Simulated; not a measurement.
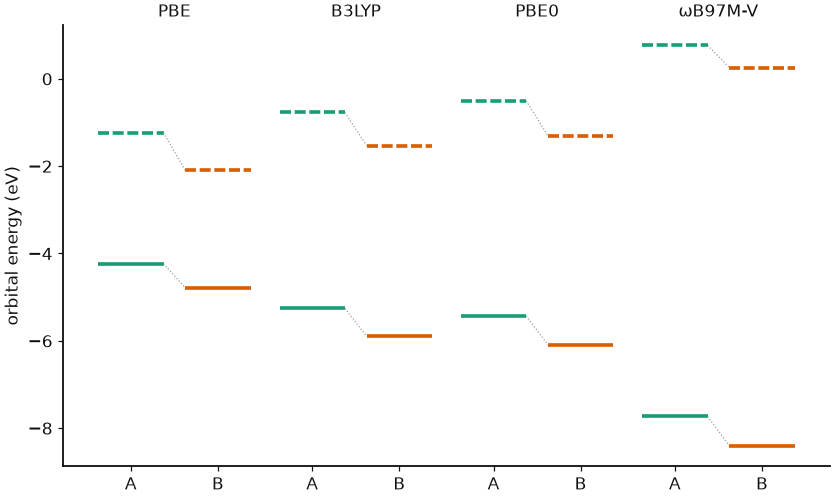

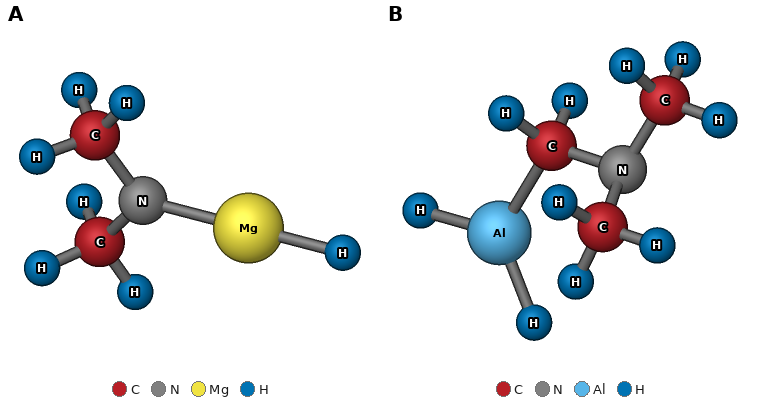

One change: A, C₂H₇MgN (SMILES C[N](C)[MgH]), becomes B, C₃H₁₀AlN (SMILES CN(C)[CH2][AlH2]). MgH on N is replaced by CH₄Al (bound through C). HOMO (solid) and LUMO (dashed) computed in def2-TZVPP at PBE0-D4/def2-TZVP geometries, both minima by their frequencies, gas phase. Empty levels above zero depend strongly on the basis.

> What does the change do to HOMO and LUMO?

PBE: the HOMO falls by 0.55 eV, the LUMO falls by 0.86 eV, and the separation goes from 3.00 to 2.69 eV. B3LYP: the HOMO falls by 0.64 eV, the LUMO falls by 0.76 eV, and the separation goes from 4.48 to 4.37 eV. PBE0: the HOMO falls by 0.66 eV, the LUMO falls by 0.80 eV, and the separation goes from 4.93 to 4.79 eV. ωB97M-V: the HOMO falls by 0.67 eV, the LUMO falls by 0.51 eV, and the separation goes from 8.50 to 8.66 eV.

> Do the functionals agree on the effect?

They agree on the direction for both levels; the HOMO shift lies between −0.67 and −0.55 eV and the LUMO shift between −0.86 and −0.51 eV, while the separations themselves differ by up to 6.0 eV between functionals.

Known limits of this run: one conformer of each flexible molecule.
